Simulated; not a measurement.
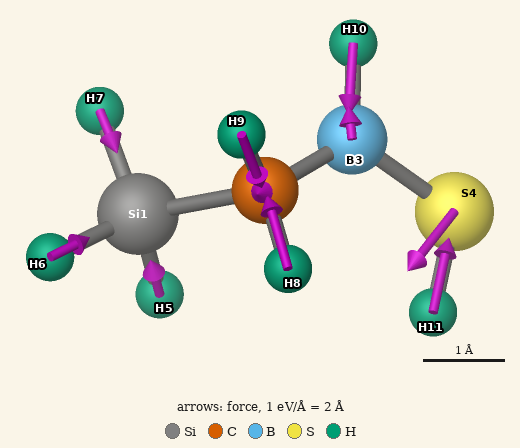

Starting geometry of CH7BSSi with the computed forces as purple arrows. The picture is a ball-and-stick view, seen at a tilt.

The start comes from PBE-D4/def2-SVP.

Computed with RKS PBE0-D4/def2-TZVP.

Input file:
```yaml
crystal:
  periodic: [false, false, false]
  atoms:
    - {symbol: Si, position_ang: [-0.856543, 1.244620, 0.069945]}
    - {symbol: C, position_ang: [0.343394, -0.075726, 0.744705]}
    - {symbol: B, position_ang: [1.104878, -0.722684, -0.451143]}
    - {symbol: S, position_ang: [0.628964, -2.229861, -1.296467]}
    - {symbol: H, position_ang: [-1.899806, 0.595347, -0.798297]}
    - {symbol: H, position_ang: [-1.547901, 1.945544, 1.210061]}
    - {symbol: H, position_ang: [-0.115762, 2.268243, -0.745578]}
    - {symbol: H, position_ang: [-0.263196, -0.786920, 1.344112]}
    - {symbol: H, position_ang: [1.037988, 0.468831, 1.419437]}
    - {symbol: H, position_ang: [2.076683, -0.190024, -0.954149]}
    - {symbol: H, position_ang: [-0.443198, -2.574471, -0.522026]}
basis:
  gaussian: {orbitals: def2-TZVP}
hamiltonian: {xc: pbe0, dispersion: d4}
relax: {f_tol: 0.005, max_steps: 150}
```

Command:
```bash
dft run in.yaml --threads 2 --pin off --events-out ev --progress --plain --max-ram 4352MiB
```

Is this structure relaxed? If not, where do the atoms go?

It isn't relaxed: the largest force vector, on S4, is 0.58 eV/Å. The final displacements have little in common with the starting forces (cosine between the two patterns 0.26). The energy falls by 0.84 kcal/mol in 10 geometry steps. Largest force component: 0.45 eV/Å at the start, 0.003 eV/Å at the end. H11 moves most after the best rigid fit: 0.12 Å. Largest moves by element: H 0.12 Å, S 0.05 Å, Si 0.03 Å, B 0.03 Å, C 0.01 Å. Near-neighbour distances that change, for instance: S4–H11 1.367 → 1.346 Å, B3–H10 1.217 → 1.196 Å, Si1–C2 1.907 → 1.887 Å, Si1–H6 1.506 → 1.487 Å. The run took 56 s on 2 threads of Arm Neoverse V1, on a shared host.
